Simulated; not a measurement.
## S on Ru(0001): change of the work function

Aim: the work function of Ru(0001) at several coverages of S (fcc site), and the dipole that each adsorbate carries.

Main program and level: unnamed code; plane-wave DFT, PBE, built-in PAW.

### Step 1. Set-up

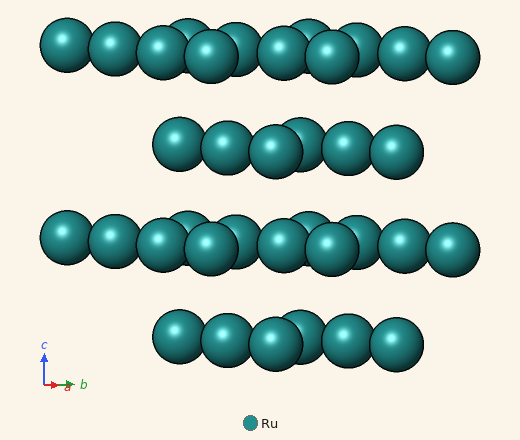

Start, viewed from the side, with the c axis up; ruthenium teal. 3×2×1 cells are drawn. Some periodic images of atoms are drawn too.

The cell holds 4 atoms: 4 Ru. Cell: a = 2.700 Å, b = 2.700 Å, c = 24.415 Å, α = 90.0°, β = 90.0°, γ = 60.0°. Vacuum lies along c.

### Step 2. The clean slab

The bare slab comes first, as the zero from which every change is counted. The two lowest layers are held at bulk places and the upper ones relax. The dipole correction removes the false field that a one-sided slab makes across the periodic vacuum, so each face gets a flat vacuum level of its own.

input.yaml

```yaml
crystal:
  lattice:
    - [2.7, 0.0, 0.0]
    - [1.35, 2.3382685902, 0.0]
    - [0.0, 0.0, 24.4152]
  atoms:
    - { symbol: Ru, position: [0.6666666667, 0.6666666667, 0.3686228251] }
    - { symbol: Ru, position: [0.0, 0.0, 0.4562076084] }
    - { symbol: Ru, position: [0.6666666667, 0.6666666667, 0.5437923916] }
    - { symbol: Ru, position: [0.0, 0.0, 0.6313771749] }
kpoints:
  mp_grid: { grid: [12, 12, 1] }
hamiltonian:
  xc: pbe
scf:
  occupations: { method: fermi_dirac, width: 0.1 }
  convergence: { dr2_threshold: 1.0e-08 }
efield:
  axis: 3
  dipole_correction: true
  ramp_position: 0.97
  ramp_width: 0.06
relax:
  f_tol: 0.02
  max_steps: 60
  constraints: [{ sites: [0, 1] }]
output:
  write_potential: true
  write_density: true
  volumetric_format: npy
```

Started as:

```
$ dft run input.yaml --threads 4 --pin off --max-ram 16384MiB --backend cpu --events-out ev --progress --plain --runs-dir out
```

Numbers of over 12 decimals in the logs are rounded to 6 here.

Output:

```text
Engine: dft, aarch64-unknown-linux-gnu
Pseudopotentials: kind: paw
Pseudopotential: Ru, paw, valence charge 16, recommended cutoff 420 eV (normal), Ru.paw
Functional definition: PBE
  parameter kappa = 0.804
  parameter beta = 0.066725
  exchange = pbe_x(kappa = kappa, mu = beta*pi^2/3)
  correlation = pbe_c(beta = beta)
Crystal: 4 atoms, lattice volume = 154.141 Å³
Basis set: ecut = 420 eV, 3063 PW (Γ), exchange–correlation on 40×40×360 points (8 copies of the dense FFT grid, shifted against one another)
Bands: 39, of which v1, the nominal top of the filled ones, is band 32 counted from 1 (31 counted from 0)
Symmetry: 6 space group operations
k-points: 19 of 144 (time reversal used)
Non-local potential: Ru, projectors of the file, l = 0: 3, l = 1: 2, l = 2: 2, l = 3: 1
PAW form: soft (Blöchl's): semilocal exchange-correlation on the pseudo side does not see the compensation charge
PAW one-centre angular grid: Ru, 590 points (default); XC on 64 Gauss nodes
Initial density: superposition of atomic densities (neutral atoms: chi_scale 0, normalization atom), corrected by the library's trained network
Initial wavefunctions: pseudopotential atomic-orbital guess
Functional: x = pbe(κ = 0.804, μ = 0.219515), c = pbe(β = 0.066725)
SCF iter   1: F=—  HF=-23512.726011 eV  |F-HF|=—  |Δ(HF+E_count)|=         —  Δρ=8.02e-3  dr2=4.20e-1  ethr=1.77e-3  p=0.000 e·Å  D=2.55e-14 V/Å  ΔV_dip=-0.00 eV  dr2_dipole=4.18e-8  V_vac-E_F(+/−)=4.75/4.75 eV  ⟨swp⟩=7.4  Hψ=3258  notcnv=0
efield: sawtooth ramp at fractional position 0.9700 (set: `efield.ramp_position`, or a place that a band, a saddle search or an elastic batch's reference lends), width 0.0600; the density the first Hamiltonian is built on has a dipole p = 0.000 e·Å; the dipole correction subtracts the counter field D = 2.55e-14 V/Å, which shifts the + side's vacuum level by -0.00 eV against the − side's; the planar-averaged density in the ramp window peaks in size at 5.1e-6 e/Å³
preconditioner: auto → LDOS  [metal: Δε(μ)=0.040 eV  Ē_g=4.722 eV  σ=0.100 eV  W_gap=0.10  n_scr=18 (ndim 8)  ℏωp=16.9 eV  f_vac=0.584  D(μ)=4.50/eV (n_scr^D=16)  β→1.0]
SCF iter   2: F=—  HF=-23512.720745 eV  |F-HF|=—  |Δ(HF+E_count)|=   5.27e-3  Δρ=3.31e-3  dr2=3.80e-2  ethr=6.57e-4  p=-0.000 e·Å  D=-1.91e-5 V/Å  ΔV_dip=0.00 eV  dr2_dipole=4.73e-7  V_vac-E_F(+/−)=5.00/5.00 eV  ⟨swp⟩=1.5  Hψ=919  notcnv=0
SCF iter   3: F=—  HF=-23512.717886 eV  |F-HF|=—  |Δ(HF+E_count)|=   2.86e-3  Δρ=6.79e-4  dr2=8.55e-4  ethr=5.94e-5  p=-0.000 e·Å  D=-7.45e-6 V/Å  ΔV_dip=0.00 eV  dr2_dipole=3.12e-7  V_vac-E_F(+/−)=5.05/5.05 eV  ⟨swp⟩=2.0  Hψ=932  notcnv=0
SCF iter   4: F=—  HF=-23512.717814 eV  |F-HF|=—  |Δ(HF+E_count)|=   7.16e-5  Δρ=1.58e-4  dr2=1.09e-4  ethr=1.34e-6  p=-0.000 e·Å  D=-6.72e-6 V/Å  ΔV_dip=0.00 eV  dr2_dipole=3.71e-8  V_vac-E_F(+/−)=5.07/5.07 eV  ⟨swp⟩=2.1  Hψ=1171  notcnv=0
SCF iter   5: F=—  HF=-23512.717807 eV  |F-HF|=—  |Δ(HF+E_count)|=   7.22e-6  Δρ=5.25e-5  dr2=8.28e-6  ethr=1.71e-7  p=0.000 e·Å  D=1.09e-6 V/Å  ΔV_dip=-0.00 eV  dr2_dipole=6.52e-10  V_vac-E_F(+/−)=5.08/5.08 eV  ⟨swp⟩=2.2  Hψ=1114  notcnv=0
SCF iter   6: F=—  HF=-23512.717808 eV  |F-HF|=—  |Δ(HF+E_count)|=   7.84e-7  Δρ=2.85e-5  dr2=1.76e-6  ethr=1.29e-8  p=-0.000 e·Å  D=-2.98e-6 V/Å  ΔV_dip=0.00 eV  dr2_dipole=1.16e-11  V_vac-E_F(+/−)=5.09/5.09 eV  ⟨swp⟩=3.0  Hψ=1433  notcnv=0
SCF iter   7: F=—  HF=-23512.717807 eV  |F-HF|=—  |Δ(HF+E_count)|=   1.27e-7  Δρ=8.99e-6  dr2=2.28e-7  ethr=2.75e-9  p=0.000 e·Å  D=5.84e-8 V/Å  ΔV_dip=-0.00 eV  dr2_dipole=4.45e-11  V_vac-E_F(+/−)=5.09/5.09 eV  ⟨swp⟩=2.5  Hψ=1217  notcnv=0
SCF iter   8: F=—  HF=-23512.717808 eV  |F-HF|=—  |Δ(HF+E_count)|=   1.93e-7  Δρ=3.54e-6  dr2=2.81e-8  ethr=3.56e-10  p=-0.000 e·Å  D=-1.02e-7 V/Å  ΔV_dip=0.00 eV  dr2_dipole=1.70e-14  V_vac-E_F(+/−)=5.09/5.09 eV  ⟨swp⟩=2.8  Hψ=1346  notcnv=0
SCF iter   9: F=-23512.717808 eV  HF=-23512.717808 eV  |F-HF|=1.65e-9  |Δ(HF+E_count)|=   2.22e-8  Δρ=1.12e-6  dr2=1.93e-9  ethr=1.56e-11  p=-0.000 e·Å  D=-1.49e-7 V/Å  ΔV_dip=0.00 eV  dr2_dipole=2.06e-13  V_vac-E_F(+/−)=5.09/5.09 eV  ⟨swp⟩=10.6  Hψ=5507  notcnv=0
SCF 1 converged in 9 iterations: F = -23512.717808 eV  dr2 = 1.93e-9
  greatest PAW one-centre occupation: 0.998 electrons in one spin orbital (limit 2), on the Ru atom at site 3 (counted from 0), in its partial waves of l = 0
relax step   1: F+E_penalty+E_count = -23512.71780769 eV  Δ(F+E_penalty+E_count) = +0.000e0 eV  max|allowed force component| = 5.365e-1 eV/Å  Δτ_max = 0.0000 Å  (9 SCF iters, accepted)
Initial density: handed on by an earlier stage of this run
Initial wavefunctions: those handed on with the density
iter 1 solved again at ethr=2.79e-4 eV; its pass at ethr=3.10e-3 eV (dr2=1.79e-1 eV) is discarded
SCF iter   1: F=—  HF=-23512.732681 eV  |F-HF|=—  |Δ(HF+E_count)|=         —  Δρ=4.18e-3  dr2=1.61e-1  ethr=2.79e-4  p=-0.000 e·Å  D=-3.92e-8 V/Å  ΔV_dip=0.00 eV  dr2_dipole=5.05e-2  V_vac-E_F(+/−)=5.08/5.08 eV  ⟨swp⟩=1.4  Hψ=2246  notcnv=0
efield: sawtooth ramp at fractional position 0.9700 (set: `efield.ramp_position`, or a place that a band, a saddle search or an elastic batch's reference lends), width 0.0600; the density the first Hamiltonian is built on has a dipole p = -0.000 e·Å; the dipole correction subtracts the counter field D = -3.92e-8 V/Å, which shifts the + side's vacuum level by +0.00 eV against the − side's; the planar-averaged density in the ramp window peaks in size at 1.2e-6 e/Å³
preconditioner: auto → LDOS  [metal: Δε(μ)=0.011 eV  Ē_g=4.777 eV  σ=0.100 eV  W_gap=0.03  n_scr=18 (ndim 8)  ℏωp=16.9 eV  f_vac=0.589  D(μ)=4.80/eV (n_scr^D=18)  β→1.0]
SCF iter   2: F=—  HF=-23512.729634 eV  |F-HF|=—  |Δ(HF+E_count)|=   3.05e-3  Δρ=1.47e-3  dr2=8.73e-3  ethr=2.51e-4  p=0.001 e·Å  D=1.54e-3 V/Å  ΔV_dip=-0.04 eV  dr2_dipole=1.08e-3  V_vac-E_F(+/−)=5.04/5.07 eV  ⟨swp⟩=1.8  Hψ=865  notcnv=0
SCF iter   3: F=—  HF=-23512.729688 eV  |F-HF|=—  |Δ(HF+E_count)|=   5.40e-5  Δρ=1.46e-3  dr2=8.06e-3  ethr=1.36e-5  p=0.002 e·Å  D=1.78e-3 V/Å  ΔV_dip=-0.04 eV  dr2_dipole=1.74e-4  V_vac-E_F(+/−)=5.04/5.08 eV  ⟨swp⟩=2.9  Hψ=1565  notcnv=0
SCF iter   4: F=—  HF=-23512.727755 eV  |F-HF|=—  |Δ(HF+E_count)|=   1.93e-3  Δρ=1.69e-4  dr2=7.46e-5  ethr=1.26e-5  p=0.001 e·Å  D=1.75e-3 V/Å  ΔV_dip=-0.04 eV  dr2_dipole=2.30e-6  V_vac-E_F(+/−)=5.03/5.07 eV  ⟨swp⟩=2.4  Hψ=1137  notcnv=0
SCF iter   5: F=—  HF=-23512.727757 eV  |F-HF|=—  |Δ(HF+E_count)|=   2.03e-6  Δρ=6.38e-5  dr2=1.06e-5  ethr=1.17e-7  p=0.001 e·Å  D=1.73e-3 V/Å  ΔV_dip=-0.04 eV  dr2_dipole=2.00e-7  V_vac-E_F(+/−)=5.03/5.07 eV  ⟨swp⟩=3.2  Hψ=1576  notcnv=0
SCF iter   6: F=—  HF=-23512.727763 eV  |F-HF|=—  |Δ(HF+E_count)|=   5.90e-6  Δρ=2.64e-5  dr2=1.28e-6  ethr=1.66e-8  p=0.001 e·Å  D=1.75e-3 V/Å  ΔV_dip=-0.04 eV  dr2_dipole=6.23e-9  V_vac-E_F(+/−)=5.03/5.07 eV  ⟨swp⟩=2.3  Hψ=1096  notcnv=0
SCF iter   7: F=—  HF=-23512.727764 eV  |F-HF|=—  |Δ(HF+E_count)|=   6.93e-7  Δρ=6.73e-6  dr2=1.28e-7  ethr=2.01e-9  p=0.002 e·Å  D=1.77e-3 V/Å  ΔV_dip=-0.04 eV  dr2_dipole=1.80e-8  V_vac-E_F(+/−)=5.03/5.07 eV  ⟨swp⟩=3.2  Hψ=1481  notcnv=0
SCF iter   8: F=—  HF=-23512.727764 eV  |F-HF|=—  |Δ(HF+E_count)|=   1.54e-7  Δρ=2.57e-6  dr2=1.73e-8  ethr=2.01e-10  p=0.002 e·Å  D=1.76e-3 V/Å  ΔV_dip=-0.04 eV  dr2_dipole=5.74e-11  V_vac-E_F(+/−)=5.03/5.07 eV  ⟨swp⟩=2.6  Hψ=1265  notcnv=0
SCF iter   9: F=-23512.727764 eV  HF=-23512.727764 eV  |F-HF|=1.10e-8  |Δ(HF+E_count)|=   8.54e-8  Δρ=8.42e-7  dr2=1.45e-9  ethr=1.56e-11  p=0.002 e·Å  D=1.77e-3 V/Å  ΔV_dip=-0.04 eV  dr2_dipole=8.76e-11  V_vac-E_F(+/−)=5.03/5.07 eV  ⟨swp⟩=10.9  Hψ=5451  notcnv=0
SCF 2 converged in 9 iterations: F = -23512.727764 eV  dr2 = 1.45e-9
relax step   2: F+E_penalty+E_count = -23512.72776402 eV  Δ(F+E_penalty+E_count) = -9.956e-3 eV  max|allowed force component| = 2.640e-1 eV/Å  Δτ_max = 0.0631 Å  (9 SCF iters, accepted)
SCF iter   1: F=—  HF=-23512.732127 eV  |F-HF|=—  |Δ(HF+E_count)|=         —  Δρ=2.15e-3  dr2=4.13e-2  ethr=5.39e-4  p=0.002 e·Å  D=1.77e-3 V/Å  ΔV_dip=-0.04 eV  dr2_dipole=1.13e-2  V_vac-E_F(+/−)=5.03/5.08 eV  ⟨swp⟩=2.5  Hψ=1222  notcnv=0
efield: sawtooth ramp at fractional position 0.9700 (set: `efield.ramp_position`, or a place that a band, a saddle search or an elastic batch's reference lends), width 0.0600; the density the first Hamiltonian is built on has a dipole p = 0.002 e·Å; the dipole correction subtracts the counter field D = 1.77e-3 V/Å, which shifts the + side's vacuum level by -0.04 eV against the − side's; the planar-averaged density in the ramp window peaks in size at 1.5e-6 e/Å³
preconditioner: auto → LDOS  [metal: Δε(μ)=0.014 eV  Ē_g=4.748 eV  σ=0.100 eV  W_gap=0.03  n_scr=18 (ndim 8)  ℏωp=16.9 eV  f_vac=0.586  D(μ)=4.73/eV (n_scr^D=18)  β→1.0]
SCF iter   2: F=—  HF=-23512.731430 eV  |F-HF|=—  |Δ(HF+E_count)|=   6.97e-4  Δρ=7.28e-4  dr2=2.45e-3  ethr=6.45e-5  p=0.001 e·Å  D=1.56e-3 V/Å  ΔV_dip=-0.04 eV  dr2_dipole=5.81e-4  V_vac-E_F(+/−)=5.04/5.08 eV  ⟨swp⟩=1.3  Hψ=911  notcnv=0
SCF iter   3: F=—  HF=-23512.731343 eV  |F-HF|=—  |Δ(HF+E_count)|=   8.72e-5  Δρ=6.75e-4  dr2=1.60e-3  ethr=3.83e-6  p=0.001 e·Å  D=1.09e-3 V/Å  ΔV_dip=-0.03 eV  dr2_dipole=1.21e-4  V_vac-E_F(+/−)=5.05/5.07 eV  ⟨swp⟩=3.1  Hψ=1548  notcnv=0
SCF iter   4: F=—  HF=-23512.731020 eV  |F-HF|=—  |Δ(HF+E_count)|=   3.23e-4  Δρ=9.48e-5  dr2=2.67e-5  ethr=2.50e-6  p=0.001 e·Å  D=1.20e-3 V/Å  ΔV_dip=-0.03 eV  dr2_dipole=7.96e-8  V_vac-E_F(+/−)=5.05/5.07 eV  ⟨swp⟩=2.0  Hψ=1076  notcnv=0
SCF iter   5: F=—  HF=-23512.731020 eV  |F-HF|=—  |Δ(HF+E_count)|=   6.03e-7  Δρ=2.91e-5  dr2=1.95e-6  ethr=4.17e-8  p=0.001 e·Å  D=1.21e-3 V/Å  ΔV_dip=-0.03 eV  dr2_dipole=2.55e-7  V_vac-E_F(+/−)=5.04/5.07 eV  ⟨swp⟩=3.1  Hψ=1467  notcnv=0
SCF iter   6: F=—  HF=-23512.731025 eV  |F-HF|=—  |Δ(HF+E_count)|=   4.88e-6  Δρ=1.06e-5  dr2=2.20e-7  ethr=3.05e-9  p=0.001 e·Å  D=1.21e-3 V/Å  ΔV_dip=-0.03 eV  dr2_dipole=2.08e-9  V_vac-E_F(+/−)=5.05/5.07 eV  ⟨swp⟩=2.2  Hψ=1072  notcnv=0
SCF iter   7: F=—  HF=-23512.731026 eV  |F-HF|=—  |Δ(HF+E_count)|=   3.04e-7  Δρ=3.59e-6  dr2=4.54e-8  ethr=3.44e-10  p=0.001 e·Å  D=1.20e-3 V/Å  ΔV_dip=-0.03 eV  dr2_dipole=5.43e-9  V_vac-E_F(+/−)=5.05/5.07 eV  ⟨swp⟩=2.9  Hψ=1360  notcnv=0
SCF iter   8: F=-23512.731026 eV  HF=-23512.731026 eV  |F-HF|=2.10e-8  |Δ(HF+E_count)|=   4.07e-8  Δρ=1.12e-6  dr2=4.97e-9  ethr=1.56e-11  p=0.001 e·Å  D=1.20e-3 V/Å  ΔV_dip=-0.03 eV  dr2_dipole=1.47e-10  V_vac-E_F(+/−)=5.05/5.08 eV  ⟨swp⟩=10.9  Hψ=5658  notcnv=0
SCF 3 converged in 8 iterations: F = -23512.731026 eV  dr2 = 4.97e-9
relax step   3: F+E_penalty+E_count = -23512.73102571 eV  Δ(F+E_penalty+E_count) = -3.262e-3 eV  max|allowed force component| = 1.726e-2 eV/Å  Δτ_max = 0.0292 Å  (8 SCF iters, accepted)
NSCF: frozen V_eff on 19 k-points
the band table was solved once a step of the walk had ended and its energy, with any forces and stress, was formed, with the checks that follow a solve (3207 applications of the Hamiltonian). They found nothing against the state; the energy, forces and stress were not computed again (output.eigenvalues in the input reference)
WARN: The input density's exchange-correlation potential varies sharply where the density is thin. Do not read a vacuum level from v_tot or v_xc, or from such a field of the output density. On a cell that repeats whose density bears no net charge and no dipole along the vacuum's axis use v_es (v_loc + v_h of the components); under efield.dipole_correction with no amplitude use v_es + v_field, which holds any external [...]
SCF converged after 8 iterations
Free energy (F): -23512.731026 eV
Harris-Foulkes:  -23512.731026 eV  (|F-HF|=2.10e-8)
Internal energy: -23512.573717 eV  (E = F + TS)
E sigma→0 (E₀):  -23512.652371 eV
Entropy (-TS):   -0.157309 eV (-39.327 meV/atom)
Fermi energy:    5.070094 eV
Dipole field:    D = 0.001218 V/Å  (p = 0.001038 e·Å, saw-weighted, corrected)
Work function:   Φ+ = 5.0457 eV   Φ− = 5.0754 eV
Levels:          The Fermi level and band energies are counted from a zero that moves with the ramp; work functions are not
--- Per-component energies (eV) ---
  E_band       = -1382.396250
  E_kinetic    = 2053.424202
  E_local      = -108450.119539  (includes V_loc(G=0)·N_el)
  E_nonlocal   = 1374.134429
  E_hartree    = 52740.331170
  E_xc         = -759.224491
  E_vxc        = -952.769082  (∫ρ·V_xc dr)
  E_paw        = -13843.557206  (= ΣΔE_a)
  E_vpaw       = -887.740778  (= ΣTr[D̂ρ^β])
  E_aug_tail   = -0.000773  (compensation charges beyond the density's cutoff)
  E_efield     = 0.000001  (sawtooth field / dipole correction)
  E_vefield    = 0.000284  (∫n·V_field dr)
  E_ewald      = 43372.438490
  E_smearing   = -0.157309  (= −TS)
  E_closure    = -0.000000  (closes the sum)
  Σ components = -23512.731026   (vs F -23512.731026, Δ=0.00e0)
--- Forces (eV/Å), atoms counted from 1 ---
  atom   1  Ru     0.00000000    -0.00000000     0.47191100
  atom   2  Ru    -0.00000000     0.00000000    -0.45864794
  atom   3  Ru    -0.00000000    -0.00000000    -0.01725956
  atom   4  Ru    -0.00000000    -0.00000000     0.00398370
  max |Σ_I F_I| component: 1.28e-5 eV/Å
--- Band table (eV; the first three rows and the last of 19) ---
  k-point 0: bands = [... 28 lower, 3.1032, 3.1032, 3.3035, 4.2564, 4.2564, 5.1708, 5.2356, 5.2356, ... 3 higher]
  k-point 1: bands = [... 28 lower, 3.1352, 3.2707, 3.3655, 4.0857, 4.2001, 4.6895, 4.9614, 5.1771, ... 3 higher]
  k-point 2: bands = [... 28 lower, 3.2004, 3.4733, 3.6256, 3.7607, 4.0789, 4.3168, 4.8058, 5.0858, ... 3 higher]
  k-point 18: bands = [... 28 lower, 3.0217, 3.8651, 4.4540, 5.7029, 5.7380, 5.7613, 6.1990, 6.2368, ... 3 higher]
--- Relaxed structure (3 steps of the walk, 3 accepted, 0 SCFs on fresh bases) ---
  F+E_penalty+E_count = -23512.73102571 eV   max|allowed force component| = 1.726e-2 eV/Å
  atoms:
    - { symbol: Ru, position: [0.666667, 0.666667, 0.3686228251] }
    - { symbol: Ru, position: [0.0, 0.0, 0.456208] }
    - { symbol: Ru, position: [0.666667, 0.666667, 0.544587] }
    - { symbol: Ru, position: [-1.39364845673726e-18, 0, 0.629989] }
```

The job ended after 9.2 s (4 threads of Arm Neoverse V1, shared host; peak memory 0.46 GiB; 36 s of CPU time).

Step by step:

```csv
step,energy less that of the first step (eV),largest force component (eV/Å)
1,0.0000,0.5365
2,-0.0100,0.2640
3,-0.0132,0.0173
```

Forces are held to the 6 operations that the run works with; a distortion that breaks them can't arise in this run.

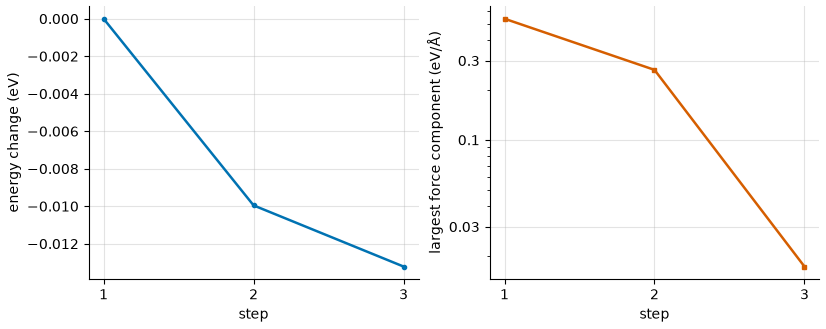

Energy and largest force along the relaxation.

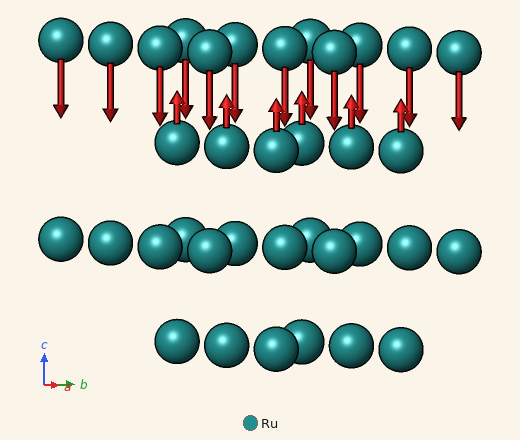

Displacements in the relaxation, exaggerated; the longest in the cell stands for 0.03 Å. 3×2×1 cells are drawn. Some periodic images of atoms are drawn too.

The atoms that moved most (Å):

```csv
atom,dx,dy,dz,length
Ru4,0.000,0.000,-0.034,0.034
Ru3,0.000,0.000,0.019,0.019
```

Final coordinates:

```xyz
4
Lattice="2.7000 0.0000 0.0000 1.3500 2.3383 0.0000 0.0000 0.0000 24.4152" Properties=species:S:1:pos:R:3
Ru    2.7000    1.5588    9.0000
Ru    0.0000    0.0000   11.1384
Ru    2.7000    1.5588   13.2962
Ru    0.0000    0.0000   15.3813
```

This step gave:

```yaml
energy_at_zero_smearing: -23512.6524 eV
work_function_upper_face: 5.046 eV
work_function_lower_face: 5.075 eV
dipole_along_the_normal: 0.001038 e·Å
step_between_the_vacuum_levels: -0.02975 eV
```

Running mean over 2.138 Å of the planar mean; the ramp of the sawtooth is left out. The electron's electrostatic potential energy less the Fermi level by z:

```csv
z (Å),electron's electrostatic potential energy less the Fermi level (eV)
3,5.08
4,5.07
5,5.07
6,4.98
7,3.94
8,-6.27
9,-14.2
10,-14.6
11,-14.8
12,-14.6
13,-14.9
14,-15.4
15,-14.8
16,-11.4
17,1.85
18,4.81
19,5.03
20,5.04
21,5.05
```

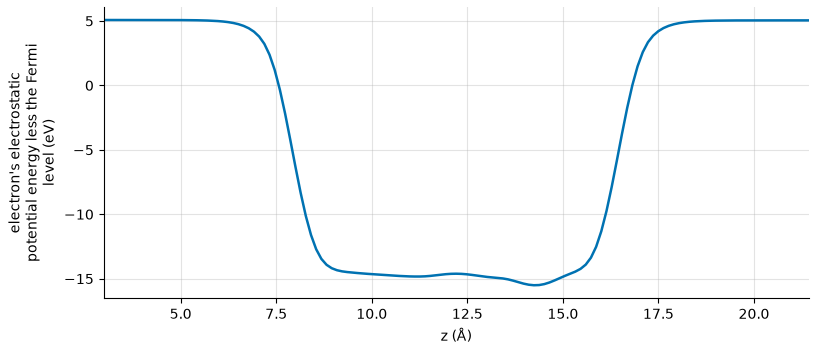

Electron's electrostatic potential energy less the Fermi level against z.

The relaxation took 3 steps and lowered the energy by 0.013 eV; the largest force on the free atoms ends at 0.017 eV/Å.

The work function of the upper face is 5.05 eV.

(Part 1 of 4 ends here.)

[Logs are printed without paths, hosts, clocks, repeated set-up lines and the standing remarks that a program may print on its own settings, such as how far it seeks lower states.]

[Hosts, paths, dates, database ids (printed as entryN), source tags and the programs' standing remarks are cut or masked in the printed files.]

[Maps of the electrostatic potential energy from the program leave out the sawtooth potential of an applied field or a dipole correction, so their vacuum need not be flat; planar profiles and work functions include it.]
